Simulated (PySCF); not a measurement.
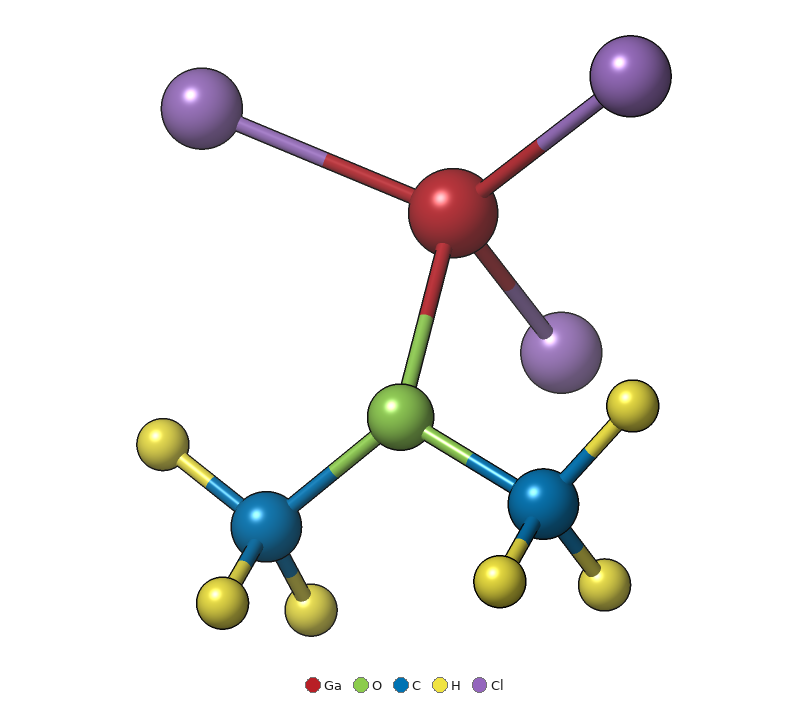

Ball-and-stick drawing of a structure.

Identify the structure.

The molecule is C₂H₆Cl₃GaO. The point group is Cs. Coordination, clear cases only: 1 Ga tetrahedral; 2 C tetrahedral.

More results for the same structure follow; atom numbers are the same in all pictures, views and colours differ. Computed geometry: PBE0-D3(BJ)/def2-SVP optimisation. No frequency run is at hand to confirm it as a minimum.

## Polarisability

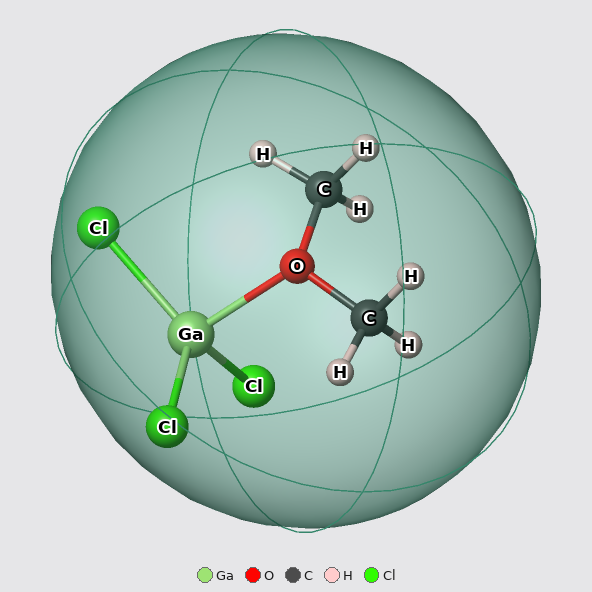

The ellipsoid shows the static dipole polarisability: its half-axes are proportional to the principal values. No frequency run is at hand to confirm it as a minimum. Computed with CAM-B3LYP/def2-SVPD (PySCF 2.14.0).

Question: Give the principal values, the mean and the anisotropy.

Answer: Principal values 90.7, 97.6, 101.4 bohr³; mean 96.6 bohr³ (14.31 Å³); anisotropy 9.3 bohr³, so the longest axis is 1.12 times the shortest.

## Core levels

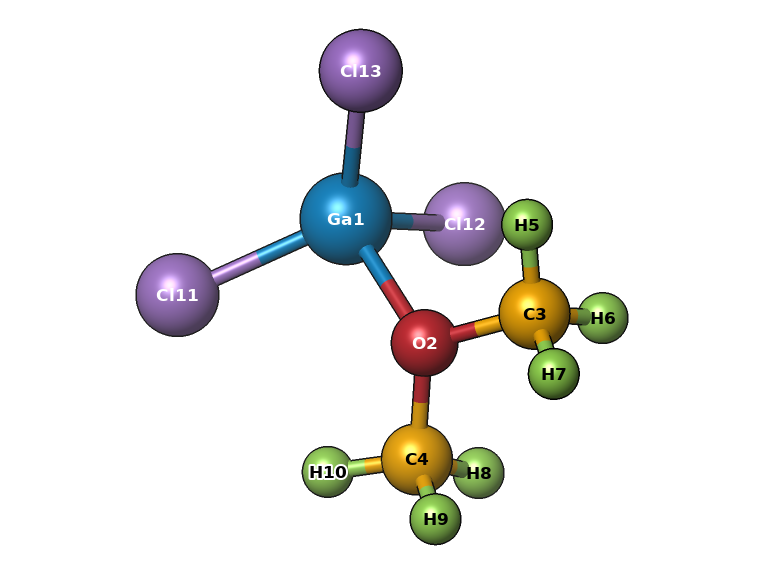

No frequency run is at hand to confirm it as a minimum. Method: delta-SCF UKS SCAN, pcX-2 on the ionised atom (unc-x2c-TZVPall on a metal), pcseg-1 elsewhere, spin-free X2C (PySCF 2.14.0).

Give the core-electron binding energies (to vacuum; p and d levels without spin–orbit splitting) of O2 1s, C3 1s, Cl11 1s, Cl11 2p.

| atom | level | binding energy (eV) |
| --- | --- | --- |
| O2 | 1s | 540.7 |
| C3 | 1s | 293.5 |
| Cl11 | 1s | 2828.1 |
| Cl11 | 2p | 206.0 |

## Excitation

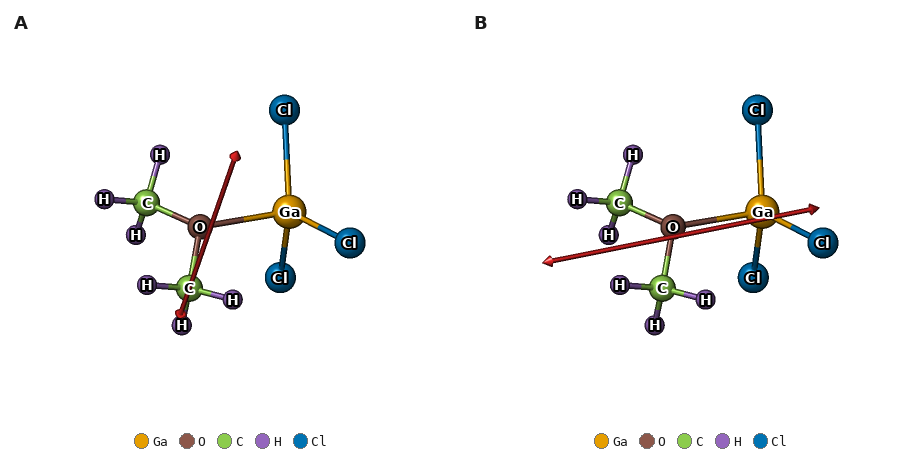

The double arrows show the directions of two transition dipoles from the ground state (lengths mean nothing). No frequency run is at hand to confirm it as a minimum. Properties computed with TDDFT CAM-B3LYP/def2-SVPD, vertical, gas phase, core orbitals frozen in the response (PySCF 2.14.0).

Question: One belongs to singlet state 6 and one to singlet state 7. Which is which?

Answer: A: state 7, 8.17 eV (152 nm), oscillator strength 0.024, mainly HOMO−6 → LUMO (weight 0.74).
B: state 6, 7.46 eV (166 nm), oscillator strength 0.097, mainly HOMO−5 → LUMO (weight 0.83).

Time and hardware: 3 timed runs behind this (inputs of 13 atoms) took 39 s to 7 min of wall time each, on one thread of Arm Neoverse V1. Among them: PBE0-D3(BJ)/def2-SVP geometry optimisation, 6.6 min; TDDFT CAM-B3LYP/def2-SVPD, 7 min. This isn't a like-for-like benchmark. The hosts were shared, so the times are rough.
